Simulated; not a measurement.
# TaRu5: further runs on a relaxed guess, part 3 of 4

Aim: for this structure of TaRu5, see whether it has a gap, which orbitals make up the states near it and how charge is shared, tighten the relaxation, compute its phonons and repeat the electronic structure at other levels of theory.

DFT PBE, scalar-relativistic, plane waves, PAW. The steps go on from the part before.

## (4) Phonon dispersion

Input file input.yaml:

```yaml
crystal:
  lattice:
    - [4.7937473651, 2.89e-08, 0.0]
    - [-2.3968737076, 4.1515069831, 0.0]
    - [0.0, 0.0, 4.372783377]
  atoms:
    - { symbol: Ta, position: [0.0, 0.0, 0.5] }
    - { symbol: Ru, position: [0.0, 0.654416815, 0.0] }
    - { symbol: Ru, position: [0.654416815, 0.0, 0.0] }
    - { symbol: Ru, position: [0.345583185, 0.345583185, 0.0] }
    - { symbol: Ru, position: [0.3333333333, 0.6666666667, 0.5] }
    - { symbol: Ru, position: [0.6666666667, 0.3333333333, 0.5] }
basis:
  ecutwfc: 420
kpoints:
  mp_grid: { grid: [12, 12, 8] }
hamiltonian:
  xc: pbe
scf:
  occupations: { method: fermi_dirac, width: 0.15 }
output:
  eigenvalues: true
phonons:
  method: dfpt
  eigenvectors: true
  qmesh: [2, 2, 2]
  temperatures: { t_max: 1000, t_step: 100 }
  qpath:
    path:
      - [[0.0, 0.0, 0.0], [0.5, 0.0, 0.0], [0.33333333, 0.33333333, 0.0], [0.0, 0.0, 0.0], [0.0, 0.0, 0.5], [0.5, 0.0, 0.5], [0.33333333, 0.33333333, 0.5], [0.0, 0.0, 0.5]]
      - [[0.5, 0.0, 0.5], [0.5, 0.0, 0.0]]
      - [[0.33333333, 0.33333333, 0.5], [0.33333333, 0.33333333, 0.0]]
    npoints: 8
```

Launch:

```console
dft run input.yaml --threads 4 --pin off --max-ram 8192MiB --backend cpu --events-out ev --progress --plain --runs-dir out
```

Log:

```text
Warning: RAYON_NUM_THREADS=4 ignored (pool sized by the plan → 4); use --threads N
band count auto-derived: 57 (N_el = 93.0; filled up to band 47; 56 by the electrons, moments and atoms)
Engine: dft, x86_64-unknown-linux-gnu
Pseudopotentials: kind: paw
Pseudopotential: Ta, paw, valence charge 13, recommended cutoff 420 eV (normal), Ta.paw
Pseudopotential: Ru, paw, valence charge 16, recommended cutoff 420 eV (normal), Ru.paw
Functional definition: PBE
  parameter kappa = 0.804
  parameter beta = 0.06672455060314922
  exchange = pbe_x(kappa = kappa, mu = beta*pi^2/3)
  correlation = pbe_c(beta = beta)
Crystal: 6 atoms, lattice volume = 87.024 Å³
Basis set: ecut = 420 eV, 1683 PW (Γ), exchange–correlation on 72×72×60 points (8 copies of the dense FFT grid, shifted against one another)
Bands: 57, of which v1, the nominal top of the filled ones, is band 47 counted from 1 (46 counted from 0)
Symmetry: 12 space group operations
k-points: 95 of 1152 (time reversal used)
Non-local potential: Ta, projectors of the file, l = 0: 3, l = 1: 2, l = 2: 2, l = 3: 1
Non-local potential: Ru, projectors of the file, l = 0: 3, l = 1: 2, l = 2: 2, l = 3: 1
PAW form: soft (Blöchl's): semilocal exchange-correlation on the pseudo side does not see the compensation charge
PAW one-centre angular grid: Ta, 590 points (default); XC on 64 Gauss nodes
PAW one-centre angular grid: Ru, 590 points (default); XC on 64 Gauss nodes
Initial density: superposition of atomic densities (neutral atoms: chi_scale 0, normalization atom), corrected by the library's trained network
Initial wavefunctions: pseudopotential atomic-orbital guess
Functional: x = pbe(κ = 0.804, μ = 0.2195149727645171), c = pbe(β = 0.06672455060314922)
SCF iter   1: F=—  HF=-39326.511023 eV  |F-HF|=—  |Δ(HF+E_count)|=         —  Δρ=1.12e-2  dr2=1.14e-1  ethr=1.77e-3  ⟨swp⟩=5.1  Hψ=16657  notcnv=0
preconditioner: auto → Kerker (q_TF=auto, 2.759 Å⁻¹)  [metal: Δε(μ)=0.004 eV  Ē_g=5.003 eV  σ=0.150 eV  W_gap=0.01  n_scr=26 (ndim 8)  ℏωp=26.7 eV  f_vac=0.000  D(μ)=5.95/eV (n_scr^D=70)]
SCF iter   2: F=—  HF=-39326.510981 eV  |F-HF|=—  |Δ(HF+E_count)|=   4.15e-5  Δρ=6.02e-3  dr2=3.21e-2  ethr=1.23e-4  ⟨swp⟩=1.0  Hψ=6272  notcnv=0
SCF iter   3: F=—  HF=-39326.510287 eV  |F-HF|=—  |Δ(HF+E_count)|=   6.94e-4  Δρ=6.91e-4  dr2=4.06e-4  ethr=3.45e-5  ⟨swp⟩=1.1  Hψ=5479  notcnv=0
SCF iter   4: F=—  HF=-39326.510250 eV  |F-HF|=—  |Δ(HF+E_count)|=   3.70e-5  Δρ=1.35e-4  dr2=1.21e-5  ethr=4.36e-7  ⟨swp⟩=2.1  Hψ=9760  notcnv=0
SCF iter   5: F=—  HF=-39326.510249 eV  |F-HF|=—  |Δ(HF+E_count)|=   6.57e-7  Δρ=4.34e-5  dr2=1.76e-6  ethr=1.30e-8  ⟨swp⟩=2.1  Hψ=7486  notcnv=0
SCF iter   6: F=—  HF=-39326.510257 eV  |F-HF|=—  |Δ(HF+E_count)|=   7.61e-6  Δρ=1.13e-5  dr2=1.12e-7  ethr=1.89e-9  ⟨swp⟩=2.4  Hψ=8419  notcnv=0
SCF iter   7: F=—  HF=-39326.510257 eV  |F-HF|=—  |Δ(HF+E_count)|=   4.25e-9  Δρ=2.95e-6  dr2=6.39e-9  ethr=1.21e-10  ⟨swp⟩=2.5  Hψ=9345  notcnv=0
SCF iter   8: F=—  HF=-39326.510257 eV  |F-HF|=—  |Δ(HF+E_count)|=  4.73e-10  Δρ=4.19e-7  dr2=1.83e-10  ethr=6.87e-12  ⟨swp⟩=2.2  Hψ=8426  notcnv=0
SCF iter   9: F=-39326.510257 eV  HF=-39326.510257 eV  |F-HF|=0.00e0  |Δ(HF+E_count)|=  7.28e-12  Δρ=1.09e-7  dr2=5.75e-12  ethr=1.00e-12  ⟨swp⟩=4.9  Hψ=25217  notcnv=0
SCF 1 converged in 9 iterations: F = -39326.510257 eV  dr2 = 5.75e-12
phonons: the bands overlap, so this run is a metal and interpolates without the dipole-dipole term. If the crystal is really an insulator or semiconductor, its LO-TO splitting is missing
NSCF: frozen V_eff on 95 k-points
NSCF: frozen V_eff on 370 k-points
DFPT response loops at q = (0, 0, 0) (fractional): preconditioner auto → Kerker (q_TF=auto, 2.759 Å⁻¹) (partly filled bands, converged f_vac=0.000); β = 1.00, the filter's whole step (`scf.mixing.beta` (0.50) is not read by the response loops under this deck's `scf.mixing.preconditioner`; to damp them name `kerker` or `kerker_dos`, under which they read `scf.mixing.beta`, and type it under 1.00, their step now; both keys bind the ground state too); Broyden in place of MSR1
NSCF: frozen V_eff on 740 k-points
DFPT response loops at q = (0, 0, -0.5) (fractional): mixed as the last ones told, above
NSCF: frozen V_eff on 740 k-points
DFPT response loops at q = (0, -0.5, 0) (fractional): mixed as the last ones told, above
NSCF: frozen V_eff on 740 k-points
DFPT response loops at q = (0, -0.5, -0.5) (fractional): mixed as the last ones told, above
SCF converged after 9 iterations
Free energy (F): -39326.510257 eV
Harris-Foulkes:  -39326.510257 eV  (|F-HF|=0.00e0)
Internal energy: -39326.065007 eV  (E = F + TS)
E sigma→0 (E₀):  -39326.287632 eV
Entropy (-TS):   -0.445249 eV (-74.208 meV/atom)
Fermi energy:    22.024884 eV
--- Per-component energies (eV) ---
  E_band       = -423.076840
  E_kinetic    = 2937.212841
  E_local      = -7166.823311  (includes V_loc(G=0)·N_el)
  E_nonlocal   = 1730.697056
  E_hartree    = 2349.014462
  E_xc         = -1171.169046
  E_vxc        = -1400.083940  (∫ρ·V_xc dr)
  E_paw        = -25700.763871  (= ΣΔE_a)
  E_vpaw       = -1222.107674  (= ΣTr[D̂ρ^β])
  E_aug_tail   = -0.000761  (compensation charges beyond the density's cutoff)
  E_ewald      = -12304.232378
  E_smearing   = -0.445249  (= −TS)
  E_closure    = 0.000000  (closes the sum)
  Σ components = -39326.510257   (vs F -39326.510257, Δ=0.00e0)
--- Band table (eV; the first three rows and the last of 95) ---
  k-point 0: bands = ["-50.6914", "-50.5648", "-50.5506", "-50.5218", "-50.5218", "-45.5115", "-21.0576", "-20.8282", "-20.8282", "-20.8234", "-20.6291", "-20.6291", "-20.6183", "-20.6004", "-20.5071", "-20.5071", "-20.4478", "-20.4478", "-20.2651", "-20.2651", "-20.2277", "-12.0596", "-12.0596", "-12.0391", "14.2390", "16.4016", "17.1248", "17.1248", "18.1929", "18.3066", "18.3066", "18.3066", "18.7945", "18.7945", "19.3057", "19.8632", "19.8632", "19.9693", "19.9693", "19.9801", "20.2676", "20.6944", "20.6944", "21.2920", "21.2920", "21.7570", "21.7570", "23.0339", "23.5070", "23.5070", "23.5082", "24.1051", "24.1051", "25.1728", "25.5340", "25.5340", "28.4787"]
  k-point 1: bands = ["-50.6861", "-50.5648", "-50.5560", "-50.5218", "-50.5218", "-45.5116", "-21.0306", "-20.8741", "-20.8283", "-20.8283", "-20.6634", "-20.6634", "-20.6029", "-20.5664", "-20.4918", "-20.4918", "-20.4269", "-20.4269", "-20.2668", "-20.2668", "-20.2535", "-12.0588", "-12.0588", "-12.0404", "14.4105", "16.4483", "17.2383", "17.2383", "18.0769", "18.2632", "18.2632", "18.3107", "18.7979", "18.7979", "19.3855", "19.6978", "19.6978", "19.9219", "20.0836", "20.0836", "20.1888", "20.6078", "20.6078", "21.4570", "21.4570", "21.7622", "21.7622", "22.9393", "23.0837", "23.3013", "23.3013", "24.0768", "24.0768", "25.2852", "25.2852", "25.3008", "28.5919"]
  k-point 2: bands = ["-50.6710", "-50.5712", "-50.5648", "-50.5217", "-50.5217", "-45.5118", "-20.9566", "-20.9541", "-20.8364", "-20.8364", "-20.7022", "-20.7022", "-20.6086", "-20.4970", "-20.4970", "-20.4831", "-20.3706", "-20.3706", "-20.3252", "-20.2710", "-20.2710", "-12.0569", "-12.0569", "-12.0435", "14.8944", "16.5536", "17.5477", "17.5477", "17.8446", "18.1600", "18.1600", "18.3148", "18.8034", "18.8034", "19.5374", "19.5731", "19.5731", "19.7991", "19.9841", "20.0827", "20.0827", "20.4464", "20.4464", "21.6677", "21.6677", "21.7310", "21.8888", "21.8888", "22.8086", "22.8086", "23.1878", "23.9561", "23.9561", "24.9330", "24.9330", "25.5567", "28.9289"]
  k-point 94: bands = ["-50.5953", "-50.5953", "-50.5596", "-50.5596", "-50.5410", "-45.5132", "-20.9690", "-20.9690", "-20.9115", "-20.7520", "-20.7520", "-20.6652", "-20.4658", "-20.4658", "-20.4317", "-20.4138", "-20.3887", "-20.3887", "-20.3695", "-20.3660", "-20.3660", "-12.0565", "-12.0565", "-12.0477", "16.7380", "16.9636", "16.9636", "16.9687", "16.9687", "17.0330", "18.3984", "18.3984", "18.4303", "18.4303", "18.4691", "18.8267", "20.9491", "20.9491", "20.9608", "21.0551", "21.1897", "21.1897", "21.2959", "21.3781", "21.3781", "21.8756", "21.9509", "21.9509", "22.7424", "22.9270", "23.4580", "23.4580", "24.1937", "24.1937", "24.5364", "25.6397", "25.6397"]
--- Phonons (Γ-DFPT): 6 representative perturbations + reference (Σ response iterations 19) ---
  ASR residual: 2.151e-3 → 0.000e0 eV/Å²; symmetrization residual: 1.792e-5 eV/Å²
  ASR residual per site (eV/Å²): 2.59e-4 2.10e-3 2.15e-3 2.10e-3 1.49e-3 1.49e-3
  Γ frequencies (cm⁻¹): 0.00 0.00 0.00 127.31 139.15 139.15 171.03 178.09 178.09 180.10 184.63 184.63 194.83 194.83 201.42 203.04 212.85 212.85
--- Phonons (arbitrary-q DFPT): 4 irreducible q on the 2×2×2 mesh ---
  q = [0.0000, 0.0000, 0.0000] (star 1, of the zone-centre solve; hermiticity 2.78e-6, symmetrization 1.71e-7): -0.00 -0.00 0.00 127.31 139.15 139.15 171.03 178.09 178.09 180.10 184.63 184.63 194.83 194.83 201.42 203.04 212.85 212.85
  q = [0.0000, 0.0000, -0.5000] (star 1, 6 solved perturbations in 1395 linear systems a pass and spin channel, the states on 370 of 1152 k-point pairs; hermiticity 4.40e-6, symmetrization 6.09e-7): 69.82 95.03 95.03 105.94 105.94 144.27 144.27 150.04 172.63 187.65 193.62 193.62 198.44 198.44 212.41 216.97 222.32 222.32
  q = [0.0000, -0.5000, 0.0000] (star 3, 12 solved perturbations in 3510 linear systems a pass and spin channel, the states on 370 of 1152 k-point pairs; hermiticity 5.79e-6, symmetrization 1.61e-7): 95.94 98.00 98.17 121.49 128.12 143.73 163.56 167.77 171.19 181.17 183.16 184.44 188.13 191.05 195.94 200.61 205.87 214.43
  q = [0.0000, -0.5000, -0.5000] (star 3, 12 solved perturbations in 3510 linear systems a pass and spin channel, the states on 370 of 1152 k-point pairs; hermiticity 5.61e-6, symmetrization 1.29e-7): 105.16 108.49 118.21 129.29 139.72 140.64 146.91 155.45 156.11 171.70 174.81 176.85 203.77 213.62 214.88 223.03 226.12 228.15
  sum rule: each row above includes the acoustic sum rule's correction from the zone centre's row sums; it moved no ω² by more than (2.41 cm⁻¹)²
  mesh force constants: q→R imaginary residual 1.42e-17; ASR residual 2.151e-3 → 0.000e0 eV/Å²; symmetrization residual 1.243e-14 eV/Å²
  interpolated dispersion: 75 rows × 18 modes
  density of states and harmonic sums: on the 16×16×14 q-mesh, interpolated from the force constants of a 2×2×2 supercell (no non-analytic term)
  largest difference from the sums on the solved wave vectors: F 8.06e-2 eV, S 1.13e-4 and C_V 3.22e-5 eV/K
  zero-point energy: 0.183507 eV/cell   skipped modes (ω ≤ 0): 3   left out of the sums: 4.65e-5 of the cell's modes: C_V's classical limit lies that fraction below 3 k_B per atom; for a crystal, a wire or a layer, F and S can be off by more, and a phonons.interpolated_qmesh denser along its periods is the remedy for the sampling
```

Wall time 13 min (4 threads of Intel Xeon 6975P-C (Granite Rapids), shared host); peak memory 4.2 GiB.

From phbands.tsv, interpolated from the 2×2×2 mesh, the frequencies at the labelled points (cm⁻¹; i: imaginary):

```
point                                                              frequencies
    M     96 98 98 122 128 144 164 168 171 181 183 184 188 191 196 201 206 214
    K     92 92 97 133 133 138 164 164 179 179 182 190 190 193 193 202 202 212
    A     70 95 95 106 106 144 144 150 173 188 194 194 198 198 212 217 222 222
    L  105 108 118 129 140 141 147 156 156 172 175 177 204 214 215 223 226 228
    H  111 111 111 134 134 143 155 155 162 162 165 178 210 219 219 219 219 234
```

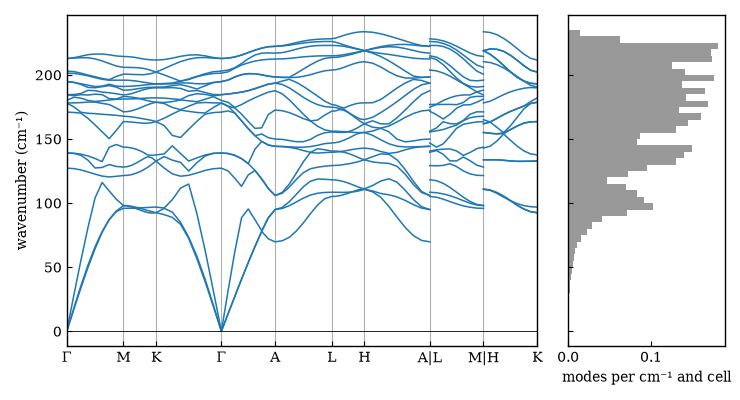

Phonon dispersion and density of states; imaginary frequencies are drawn below zero.

phthermo.tsv, divided by the number of atoms:

| T (K) | F_vib (meV) | S (k_B) | C_V (k_B) |
| --- | --- | --- | --- |
| 0 | 30.6 | 0.00 | 0.00 |
| 100 | 27.3 | 1.17 | 1.91 |
| 200 | 9.8 | 2.79 | 2.66 |
| 300 | -19.3 | 3.91 | 2.84 |
| 400 | -56.8 | 4.74 | 2.91 |
| 500 | -100.5 | 5.39 | 2.94 |
| 600 | -149.4 | 5.93 | 2.96 |
| 700 | -202.5 | 6.39 | 2.97 |
| 800 | -259.3 | 6.78 | 2.98 |
| 900 | -319.3 | 7.13 | 2.98 |
| 1000 | -382.1 | 7.45 | 2.99 |

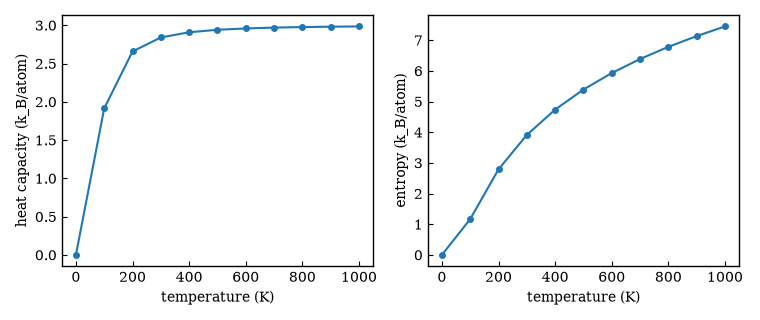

Harmonic heat capacity and entropy; the classical limit of the heat capacity is 3 k_B.

[end of part 3 of 4]
